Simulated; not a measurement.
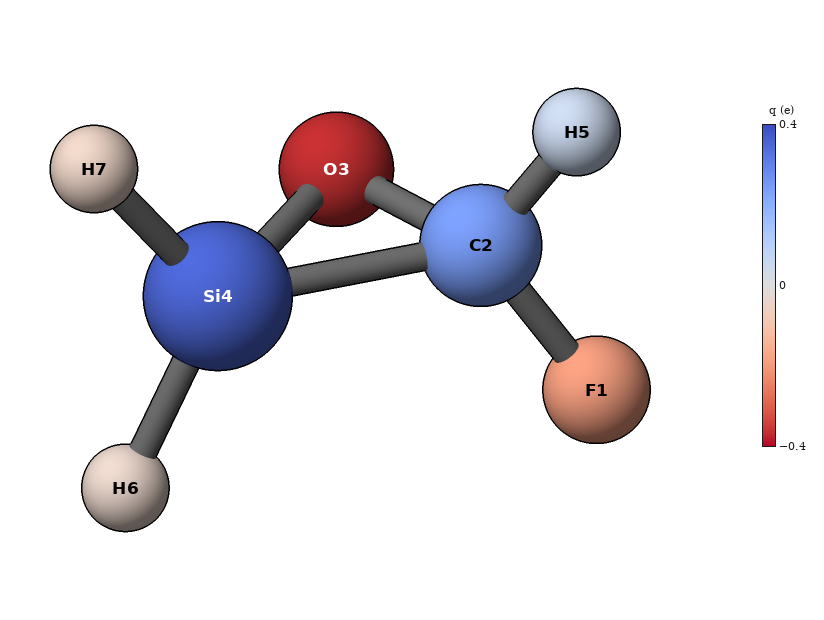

Atoms are coloured by their Mulliken charges. Computed geometry: PBE-D4/def2-SVP optimisation. No frequency run is at hand to confirm it as a minimum. Properties computed with RKS PBE-D4/def2-SVP.

Give the Mulliken charges atom by atom.

```tsv
atom	value (e)
F1	−0.19
C2	0.24
O3	−0.36
Si4	0.35
H5	0.05
H6	−0.04
H7	−0.05
```

Mulliken values depend strongly on the basis set and can even reverse the polarity of a bond.

Timing: the run behind this (7 atoms in its input) took 11 s on 2 threads of Arm Neoverse V1. The host was shared, so the time is rough. The program was a development build.
